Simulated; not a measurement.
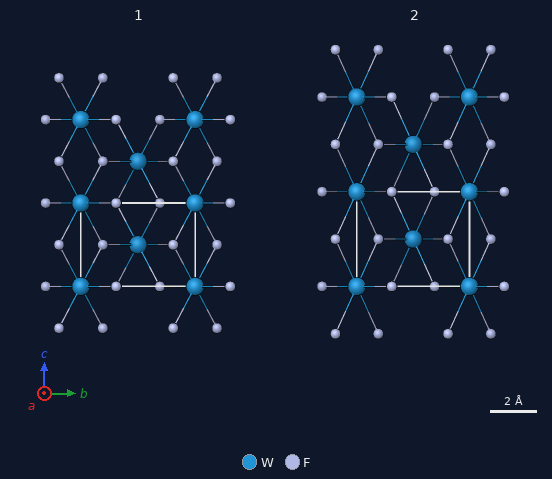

Two geometries of crystalline WF2 (built on the rutile type), drawn at one scale. One is the start of a relaxation, the other its converged end. A ball-and-stick model of the cell of the calculation, repeated 1 × 1 × 2 with one cell outlined, seen along the a axis.

Level of theory: DFT PBE+U, scalar-relativistic, plane waves, PAW. Settings: plane-wave cutoff 420 eV; k-point mesh 6 × 6 × 8; occupations gaussian; smearing width 0.02 eV; U W 6.2 eV; collinear spin; cell and atoms relaxed; force threshold 0.01 eV/Å; at most 80 steps.

**Which of the two is the end point?**

Structure 2 is the relaxed one. The largest moves relative to the cell, 0.010 Å, are those of F atoms. W stays in place. Cell: a = b 4.995 → 4.923 Å (−1.5 %), c 3.648 → 4.141 Å (+13.5 %). Volume +10.3 %. Near-neighbour distances that change, for instance: F–W 2.272 → 2.458 Å, F–W 2.178 → 2.156 Å. Among the angles between lasting bonds that change: F–W–F 73.2° → 65.2°, F–W–F 106.8° → 114.8°, W–F–W 106.8° → 114.8°. The space group stays P4_2/mnm (No. 136). The energy falls by 128 meV per atom in 9 accepted moves (12 points after the start). Largest force component: 0.54 eV/Å at the start, 0.0014 eV/Å at the end. Pressure: 11.97 GPa at the start and 0.00 GPa at the end. The SCF was repeated 3 times at an unchanged geometry on a basis and grid sized afresh for the cell, which shifted the energy by 16.1 meV per atom at most. The run may lie on a higher electronic state than the lowest, so the end point isn't shown to be the ground-state structure. The run took 4.8 min on 1 thread of Intel(R) Xeon(R) Platinum 8375C CPU @ 2.90GHz (Ice Lake) (shared host), peak memory 0.71 GiB.
